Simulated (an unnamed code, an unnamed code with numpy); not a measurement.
# GaAs: Seebeck coefficient, 900 K against p-type doping, fitted and tested on a withheld row

System: GaAs, 1 As and 1 Ga in the cell, space group F-43m. Cell as run: a = 4.006, b = 4.006, c = 4.006 Å, angles 60.0, 60.0, 60.0°, 2 atoms. From the study “Carriers in GaAs”.

Method: DFT r2SCAN, scalar-relativistic, plane waves, PAW; PAW set soft_1 (unnamed code). Settings shared by all rows: cutoff 500 eV. The valence top is 3-fold degenerate, so holes have several branches whose masses depend on direction. Spin–orbit coupling, left out here, would split a branch off, which lowers the hole density of states and the p-type Seebeck coefficient. Semilocal functionals usually give gaps that are too small, and light masses that are too light along with them. Spin–orbit coupling is left out, which can shift and split bands of the heavier elements.

Boltzmann transport in rigid bands with a constant relaxation time, without phonon drag. Mean of the diagonal.

Computed values, one withheld:

```csv
p-type doping (cm⁻³),"Seebeck coefficient, 900 K (μV/K)"
1.000e17,274.6
1.000e18,652.9
3.000e18,569.3
1.000e19,?
3.000e19,373.0
1.000e20,271.1
3.000e20,182.6
1.000e21,103.2
```

**Question.** What Seebeck coefficient, 900 K should the row at p-type doping = 1.000e19 cm⁻³ hold? Fit a suitable law to the other rows.

**Law.** For a non-degenerate semiconductor the Seebeck coefficient moves by (k/e) ln 10 = 198 μV/K for each decade of carriers, a straight line in log10 n. Only rows with |S| over 200 μV/K (a picked bound, near the onset of degeneracy) and past any maximum of |S| are used. In symbols, S = c0 + c1 log10 n, with Seebeck coefficient, 900 K in μV/K.

**Fit.** Least squares on 3 rows: the means are 19.318 for log10 n and 404.467 for the value; the sums about the means are Sxx = 1.19769 and Sxy = -234.584. So c1 = Sxy/Sxx = -195.864 and c0 = 404.467 − c1 × 19.318 = 4188.18.

```csv
p-type doping (cm⁻³),log10 n,computed,fit,computed − fit
3.000e18,18.477,569.3,569.20,0.10
3.000e19,19.477,373.0,373.34,-0.34
1.000e20,20,271.1,270.90,0.20
```

The slope is -196 μV/K a decade, 99 % of the non-degenerate 198.

**Prediction.** At p-type doping = 1.000e19 cm⁻³, log10 n = 19, so the law predicts 466.76 μV/K. The computed value is 467.0 μV/K, 0.24 above the prediction (0.1 % of it). The row lies between fitted rows, so this is an interpolation.

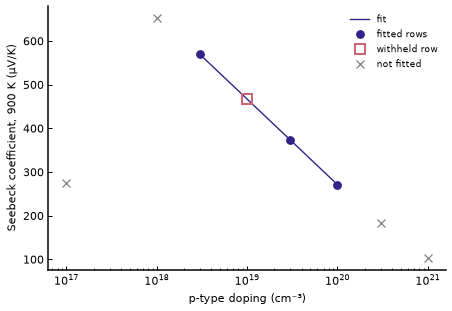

The rows, the fitted law and the withheld row.

Wall times in the study that this comes from, which may hold more runs than are used here (unnamed code, r2SCAN, GaAs, 2 atoms, cutoff 500 eV), all on 4 threads of Arm Neoverse V2, shared host:

| run | k-mesh | dense mesh | runs | wall time |
| --- | --- | --- | --- | --- |
| SCF | 6×6×6 | – | 1 | 1.4 s |
| cell relaxation | 8×8×8 | – | 2 | 4.2 to 7.6 s each |
| SCF, dense-mesh levels and bands, from a saved state | 8×8×8 | 18×18×18 | 1 | 8 s |
| SCF and states at listed k-points, from a saved state | 8×8×8 | – | 3 | 2.5 to 8.5 s each |

Each time is that of one step. Some steps read the files of earlier runs, which need not all be listed here.

[Launcher and loader lines and one remark on files are left out of these logs.]

[Logs are printed without paths, hosts, clocks, repeated set-up lines and the standing remarks that a program may print on its own settings, such as how far it seeks lower states.]

[Hosts, paths, dates, database ids (printed as entryN), source tags and the programs' standing remarks are cut or masked in the printed files.]
